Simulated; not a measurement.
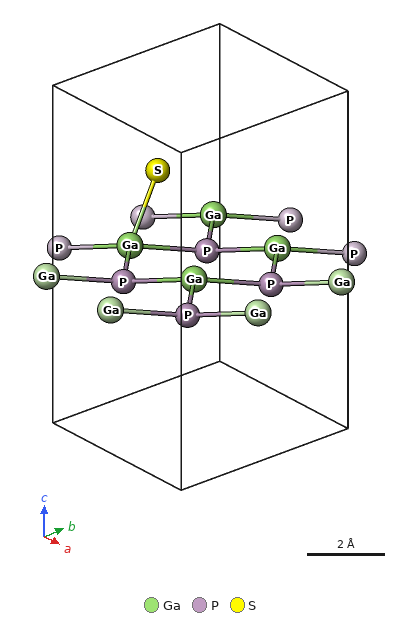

The input geometry (ball-and-stick view of the cell of the calculation, with the vacuum cut short, seen slightly off an axis; neighbours outside the cell are drawn fainter).

# Run report: Ga$_{4}$P$_{4}$S, single-point calculation (part 1 of 2)

- system: Ga$_{4}$P$_{4}$S (slab, 9 atoms in the cell)
- method: DFT, PBE, dispersion d3bj, plane waves, PAW, PAW set soft_1, spin-polarised

Figures and captions count atoms from 1; the log counts them from 0 in places.

### The input
```yaml
crystal:
  lattice:
    - [7.7624158329, 0.0, 0.0]
    - [-3.8812079164, 6.722449306, 0.0]
    - [0.0, 0.0, 15.8968054059]
  atoms:
    - { symbol: Ga, position: [0.1666666667, 0.3333333333, 0.2765842126] }
    - { symbol: Ga, position: [0.1666666667, 0.8333333333, 0.2765842126] }
    - { symbol: Ga, position: [0.6666666667, 0.3333333333, 0.2765842126] }
    - { symbol: Ga, position: [0.6666666667, 0.8333333333, 0.2765842126] }
    - { symbol: P, position: [0.3333333333, 0.1666666667, 0.2516228826] }
    - { symbol: P, position: [0.3333333333, 0.6666666667, 0.2516228826] }
    - { symbol: P, position: [0.8333333333, 0.1666666667, 0.2516228826] }
    - { symbol: P, position: [0.8333333333, 0.6666666667, 0.2516228826] }
    - { symbol: S, position: [0.1666666667, 0.5, 0.3869725785], spin: 2.0 }
kpoints:
  mp_grid: { grid: [6, 6, 1] }
hamiltonian:
  xc: pbe
  pseudopotentials: { kind: paw, paw: { folder: soft_1 } }
  dispersion: d3bj
scf:
  occupations: { method: gaussian, width: 0.05 }
  mixing: { algorithm: anderson, beta: 0.3, ndim: 8 }
output:
  forces: true
  eigenvalues: true
magnetization:
  spin_polarized: true
efield:
  axis: 3
  dipole_correction: true
  ramp_width: 0.04
```

Launched with:
```bash
dft run input.yaml --threads 2 --pin off --max-ram 6144MiB --backend cpu --events-out ev --progress --plain --runs-dir out
```

### Output
```
Engine: dft, x86_64-unknown-linux-gnu
Pseudopotentials: kind: paw
Pseudopotential: Ga, paw, valence charge 13, recommended cutoff 420 eV (normal), [file]
Pseudopotential: P, paw, valence charge 5, recommended cutoff 420 eV (normal), [file]
Pseudopotential: S, paw, valence charge 6, recommended cutoff 420 eV (normal), [file]
Functional definition: PBE
  parameter kappa = 0.804
  parameter beta = 0.06672455060314922
  exchange = pbe_x(kappa = kappa, mu = beta*pi^2/3)
  correlation = pbe_c(beta = beta)
Crystal: 9 atoms, lattice volume = 829.534 Å³
Basis set: ecut = 420 eV, 16223 PW (Γ), exchange–correlation on 108×108×216 points (8 copies of the dense FFT grid, shifted against one another)
Bands: 49, of which v1, the nominal top of the filled ones, is band 39 counted from 1 (38 counted from 0)
Symmetry: 1 space group operations
k-points: 20 of 36 (time reversal used)
Non-local potential: Ga, projectors of the file, l = 0: 2, l = 1: 2, l = 2: 3, l = 3: 1
Non-local potential: P, projectors of the file, l = 0: 2, l = 1: 2, l = 2: 1
Non-local potential: S, projectors of the file, l = 0: 2, l = 1: 2, l = 2: 1
PAW form: soft (Blöchl's): semilocal exchange-correlation on the pseudo side does not see the compensation charge
PAW one-centre angular grid: Ga, 590 points (default); XC on 64 Gauss nodes
PAW one-centre angular grid: P, 110 points (default); XC on 64 Gauss nodes
PAW one-centre angular grid: S, 110 points (default); XC on 64 Gauss nodes
Initial density: superposition of atomic densities (neutral atoms: chi_scale 0, normalization atom)
Starting moments: Σ|m| = 2 μB on 1 of 9 sites
Initial wavefunctions: pseudopotential atomic-orbital guess
Functional: x = pbe(κ = 0.804, μ = 0.2195149727645171), c = pbe(β = 0.06672455060314922)
SCF iter   1: F=—  HF=-19058.453888 eV  |F-HF|=—  |Δ(HF+E_count)|=         —  Δρ=1.60e-2 (↑1.34e-2 ↓1.60e-2)  dr2=7.09e0  dr2_m=5.74e-1  M=0.000 μB ∫|m|=0.572 μB  β_m=0.30  ethr=3.10e-3  p=0.000 e·Å  D=3.62e-6 V/Å  ΔV_dip=-0.00 eV  dr2_dipole=1.35e-2  V_vac-E_F(+/−)=6.10/6.10 eV  ⟨swp⟩=12.9  Hψ=10928  notcnv=0
efield: sawtooth ramp at fractional position 0.7993 (placed from the atoms, in the widest stretch of the axis that holds none; the zero of the levels goes with the place), width 0.0400; the density the first Hamiltonian is built on has a dipole p = 0.000 e·Å; the dipole correction subtracts the counter field D = 3.62e-6 V/Å, which shifts the + side's vacuum level by -0.00 eV against the − side's; the planar-averaged density in the ramp window peaks in size at 4.1e-6 e/Å³
preconditioner: auto → Resta (q_TF=auto, 1.840 Å⁻¹)  ε∞=1.8  [insulator: Δε(μ)=0.833 eV  Ē_g=12.827 eV  σ=0.050 eV  W_gap=1.00  n_scr=92 (ndim 8)  ℏωp=11.4 eV  f_vac=0.666  D(μ)=0.00/eV (n_scr^D=0)  ε∞_Penn≈1.8  vacuum switching on, ρ_ref=1.2e-2 e/Å³]
spin=Collinear: Resta preconditioning applied to the charge; magnetization (m = ρ↑ − ρ↓) channel mixes plain (no charge-response kernel on spin).
SCF iter   2: F=—  HF=-19057.249350 eV  |F-HF|=—  |Δ(HF+E_count)|=    1.20e0  Δρ=1.03e-2 (↑9.15e-3 ↓1.03e-2)  dr2=1.74e0  dr2_m=3.09e-1  M=0.000 μB ∫|m|=0.473 μB  β_m=0.30  ethr=3.10e-3  p=0.059 e·Å  D=1.29e-2 V/Å  ΔV_dip=-0.21 eV  dr2_dipole=1.16e-4  V_vac-E_F(+/−)=5.54/5.74 eV  ⟨swp⟩=3.1  Hψ=3442  notcnv=0  defer=146  κ⁻¹=1.0e0(r=1)
SCF iter   3: F=—  HF=-19057.100954 eV  |F-HF|=—  |Δ(HF+E_count)|=   1.48e-1  Δρ=6.16e-3 (↑5.92e-3 ↓6.16e-3)  dr2=3.21e-1  dr2_m=1.69e-1  M=0.000 μB ∫|m|=0.386 μB  β_m=0.30  ethr=2.23e-3  p=0.048 e·Å  D=1.05e-2 V/Å  ΔV_dip=-0.17 eV  dr2_dipole=2.06e-3  V_vac-E_F(+/−)=5.09/5.26 eV  ⟨swp⟩=2.2  Hψ=2543  notcnv=0  defer=146  κ⁻¹=9.1e-3(r=2)
SCF iter   4: F=—  HF=-19057.177182 eV  |F-HF|=—  |Δ(HF+E_count)|=   7.62e-2  Δρ=3.84e-3 (↑3.84e-3 ↓3.55e-3)  dr2=3.51e-2  dr2_m=9.42e-2  M=0.000 μB ∫|m|=0.311 μB  β_m=0.30  ethr=4.12e-4  p=-0.009 e·Å  D=-1.99e-3 V/Å  ΔV_dip=0.03 eV  dr2_dipole=8.71e-4  V_vac-E_F(+/−)=4.92/4.89 eV  ⟨swp⟩=2.8  Hψ=2905  notcnv=0  defer=144  κ⁻¹=4.4e-4(r=3)
SCF iter   5: F=—  HF=-19057.226847 eV  |F-HF|=—  |Δ(HF+E_count)|=   4.97e-2  Δρ=2.72e-3 (↑2.71e-3 ↓2.72e-3)  dr2=9.03e-3  dr2_m=5.35e-2  M=0.000 μB ∫|m|=0.252 μB  β_m=0.30  ethr=4.49e-5  p=0.008 e·Å  D=1.82e-3 V/Å  ΔV_dip=-0.03 eV  dr2_dipole=9.67e-5  V_vac-E_F(+/−)=4.88/4.91 eV  ⟨swp⟩=2.3  Hψ=2571  notcnv=0  defer=137  κ⁻¹=3.7e-4(r=4)
SCF iter   6: F=—  HF=-19057.256064 eV  |F-HF|=—  |Δ(HF+E_count)|=   2.92e-2  Δρ=2.02e-3 (↑2.01e-3 ↓2.02e-3)  dr2=9.17e-4  dr2_m=3.06e-2  M=0.000 μB ∫|m|=0.206 μB  β_m=0.30  ethr=1.16e-5  p=0.005 e·Å  D=1.13e-3 V/Å  ΔV_dip=-0.02 eV  dr2_dipole=2.39e-5  V_vac-E_F(+/−)=4.87/4.89 eV  ⟨swp⟩=2.1  Hψ=2760  notcnv=0  defer=134  κ⁻¹=1.7e-5(r=5)
SCF iter   7: F=—  HF=-19057.272158 eV  |F-HF|=—  |Δ(HF+E_count)|=   1.61e-2  Δρ=1.54e-3 (↑1.54e-3 ↓1.53e-3)  dr2=3.30e-4  dr2_m=1.78e-2  M=0.000 μB ∫|m|=0.169 μB  β_m=0.30  ethr=1.18e-6  p=0.001 e·Å  D=1.92e-4 V/Å  ΔV_dip=-0.00 eV  dr2_dipole=7.16e-6  V_vac-E_F(+/−)=4.87/4.87 eV  ⟨swp⟩=3.2  Hψ=4059  notcnv=0  defer=134
Mixer restart at iter 7: flushing history
spin-set hold released at iteration 7 (site moments contracting): the magnetisation degrees of freedom join the quasi-Newton model from the next iteration; the mixer history was flushed
SCF iter   8: F=—  HF=-19057.281513 eV  |F-HF|=—  |Δ(HF+E_count)|=   9.35e-3  Δρ=1.17e-3 (↑1.17e-3 ↓1.17e-3)  dr2=1.28e-4  dr2_m=1.04e-2  M=0.000 μB ∫|m|=0.139 μB  β_m=0.30  ethr=4.23e-7  p=0.002 e·Å  D=5.05e-4 V/Å  ΔV_dip=-0.01 eV  dr2_dipole=1.23e-8  V_vac-E_F(+/−)=4.87/4.87 eV  ⟨swp⟩=2.5  Hψ=2791  notcnv=0  defer=134  κ⁻¹=1.0e0(r=1)
SCF iter   9: F=—  HF=-19057.295225 eV  |F-HF|=—  |Δ(HF+E_count)|=   1.37e-2  Δρ=2.26e-4 (↑2.26e-4 ↓1.95e-4)  dr2=4.04e-5  dr2_m=3.36e-4  M=0.000 μB ∫|m|=0.046 μB  β_m=0.30  ethr=1.64e-7  p=0.002 e·Å  D=4.23e-4 V/Å  ΔV_dip=-0.01 eV  dr2_dipole=1.73e-6  V_vac-E_F(+/−)=4.86/4.87 eV  ⟨swp⟩=4.0  Hψ=4620  notcnv=0  defer=134  κ⁻¹=1.3e-3(r=2)
SCF iter  10: F=—  HF=-19057.295677 eV  |F-HF|=—  |Δ(HF+E_count)|=   4.51e-4  Δρ=1.55e-4 (↑1.55e-4 ↓1.55e-4)  dr2=5.50e-6  dr2_m=1.81e-4  M=0.000 μB ∫|m|=0.034 μB  β_m=0.30  ethr=5.18e-8  p=0.003 e·Å  D=6.08e-4 V/Å  ΔV_dip=-0.01 eV  dr2_dipole=5.36e-7  V_vac-E_F(+/−)=4.86/4.87 eV  ⟨swp⟩=3.0  Hψ=3858  notcnv=0  defer=137  κ⁻¹=1.1e-3(r=3)
SCF iter  11: F=—  HF=-19057.295998 eV  |F-HF|=—  |Δ(HF+E_count)|=   3.21e-4  Δρ=1.04e-4 (↑1.04e-4 ↓1.02e-4)  dr2=1.26e-6  dr2_m=8.07e-5  M=0.000 μB ∫|m|=0.023 μB  β_m=0.30  ethr=7.05e-9  p=0.002 e·Å  D=4.95e-4 V/Å  ΔV_dip=-0.01 eV  dr2_dipole=5.15e-8  V_vac-E_F(+/−)=4.86/4.86 eV  ⟨swp⟩=3.1  Hψ=4140  notcnv=0  defer=137  κ⁻¹=3.1e-4(r=4)
SCF iter  12: F=—  HF=-19057.296277 eV  |F-HF|=—  |Δ(HF+E_count)|=   2.79e-4  Δρ=2.26e-5 (↑2.11e-5 ↓2.26e-5)  dr2=8.92e-7  dr2_m=3.48e-6  M=0.000 μB ∫|m|=0.004 μB  β_m=0.30  ethr=1.61e-9  p=0.002 e·Å  D=4.93e-4 V/Å  ΔV_dip=-0.01 eV  dr2_dipole=3.52e-8  V_vac-E_F(+/−)=4.86/4.86 eV  ⟨swp⟩=4.0  Hψ=5694  notcnv=0  defer=137  κ⁻¹=5.5e-6(r=5)
SCF iter  13: F=—  HF=-19057.296284 eV  |F-HF|=—  |Δ(HF+E_count)|=   7.56e-6  Δρ=1.15e-5 (↑1.11e-5 ↓1.15e-5)  dr2=1.80e-7  dr2_m=9.30e-7  M=0.000 μB ∫|m|=0.002 μB  β_m=0.30  ethr=1.14e-9  p=0.002 e·Å  D=5.32e-4 V/Å  ΔV_dip=-0.01 eV  dr2_dipole=1.29e-8  V_vac-E_F(+/−)=4.86/4.87 eV  ⟨swp⟩=3.0  Hψ=4058  notcnv=0  defer=138  κ⁻¹=1.1e-6(r=6)
iter 14 did not close the SCF: its close was put off for a magnetic moment that had not settled (scf_convergence_deferred on its scf_iter line)
SCF iter  14: F=-19057.296287 eV  HF=-19057.296287 eV  |F-HF|=1.31e-7  |Δ(HF+E_count)|=   2.61e-6  Δρ=3.84e-6 (↑3.84e-6 ↓3.16e-6)  dr2=6.94e-8  dr2_m=8.49e-8  M=0.000 μB ∫|m|=0.001 μB  β_m=0.30  ethr=1.28e-10  p=0.002 e·Å  D=5.19e-4 V/Å  ΔV_dip=-0.01 eV  dr2_dipole=2.00e-9  V_vac-E_F(+/−)=4.86/4.87 eV  ⟨swp⟩=19.4  Hψ=11992  notcnv=0  κ⁻¹=1.9e-7(r=7)
iter 15 did not close the SCF: its close was put off for a magnetic moment that had not settled (scf_convergence_deferred on its scf_iter line)
SCF iter  15: F=-19057.296287 eV  HF=-19057.296287 eV  |F-HF|=6.58e-9  |Δ(HF+E_count)|=   2.14e-7  Δρ=1.32e-6 (↑1.32e-6 ↓1.25e-6)  dr2=1.38e-8  dr2_m=1.13e-8  M=0.000 μB ∫|m|=0.000 μB  β_m=0.30  ethr=8.90e-11  p=0.002 e·Å  D=5.24e-4 V/Å  ΔV_dip=-0.01 eV  dr2_dipole=1.16e-9  V_vac-E_F(+/−)=4.86/4.87 eV  ⟨swp⟩=3.0  Hψ=6907  notcnv=0  κ⁻¹=6.3e-7(r=7)
iter 16 did not close the SCF: its close was put off for a magnetic moment that had not settled (scf_convergence_deferred on its scf_iter line)
SCF iter  16: F=-19057.296287 eV  HF=-19057.296287 eV  |F-HF|=5.70e-9  |Δ(HF+E_count)|=   1.59e-8  Δρ=7.59e-7 (↑7.16e-7 ↓7.59e-7)  dr2=8.01e-10  dr2_m=3.91e-9  M=0.000 μB ∫|m|=0.000 μB  β_m=0.30  ethr=1.77e-11  p=0.002 e·Å  D=5.21e-4 V/Å  ΔV_dip=-0.01 eV  dr2_dipole=4.81e-12  V_vac-E_F(+/−)=4.86/4.87 eV  ⟨swp⟩=2.0  Hψ=6056  notcnv=0  κ⁻¹=7.5e-6(r=7)
iter 17 did not close the SCF: its close was put off for a magnetic moment that had not settled (scf_convergence_deferred on its scf_iter line)
SCF iter  17: F=-19057.296287 eV  HF=-19057.296287 eV  |F-HF|=1.54e-9  |Δ(HF+E_count)|=   5.97e-9  Δρ=4.16e-7 (↑3.61e-7 ↓4.16e-7)  dr2=2.39e-10  dr2_m=1.08e-9  M=0.000 μB ∫|m|=0.000 μB  β_m=0.30  ethr=1.03e-12  p=0.002 e·Å  D=5.21e-4 V/Å  ΔV_dip=-0.01 eV  dr2_dipole=1.95e-12  V_vac-E_F(+/−)=4.86/4.87 eV  ⟨swp⟩=1.0  Hψ=6134  notcnv=0  κ⁻¹=1.2e-6(r=7)
iter 18 did not close the SCF: its close was put off for a magnetic moment that had not settled (scf_convergence_deferred on its scf_iter line)
SCF iter  18: F=-19057.296287 eV  HF=-19057.296287 eV  |F-HF|=3.06e-10  |Δ(HF+E_count)|=   1.94e-9  Δρ=1.74e-7 (↑1.64e-7 ↓1.74e-7)  dr2=3.04e-11  dr2_m=2.09e-10  M=0.000 μB ∫|m|=0.000 μB  β_m=0.30  ethr=1.00e-12  p=0.002 e·Å  D=5.21e-4 V/Å  ΔV_dip=-0.01 eV  dr2_dipole=2.62e-13  V_vac-E_F(+/−)=4.86/4.87 eV  ⟨swp⟩=1.0  Hψ=5766  notcnv=0  κ⁻¹=1.6e-7(r=7)
SCF iter  19: F=-19057.296287 eV  HF=-19057.296287 eV  |F-HF|=1.09e-10  |Δ(HF+E_count)|=  3.75e-10  Δρ=8.34e-8 (↑8.34e-8 ↓7.96e-8)  dr2=4.04e-12  dr2_m=4.98e-11  M=0.000 μB ∫|m|=0.000 μB  ethr=1.00e-12  p=0.002 e·Å  D=5.21e-4 V/Å  ΔV_dip=-0.01 eV  dr2_dipole=7.81e-14  V_vac-E_F(+/−)=4.86/4.87 eV  ⟨swp⟩=1.0  Hψ=4693  notcnv=0
SCF 1 converged in 19 iterations: F = -19057.296287 eV  dr2 = 4.04e-12
  greatest PAW one-centre occupation: 0.995 electrons in one spin orbital (limit 2), on the Ga atom at site 1 (counted from 0), in its partial waves of l = 2
```

The run behind this (9 atoms in its input) took 70 s on 2 threads of Intel Xeon 6975P-C (Granite Rapids), with a peak memory of 1.7 GiB. The host was shared with other jobs. The program was a development build.
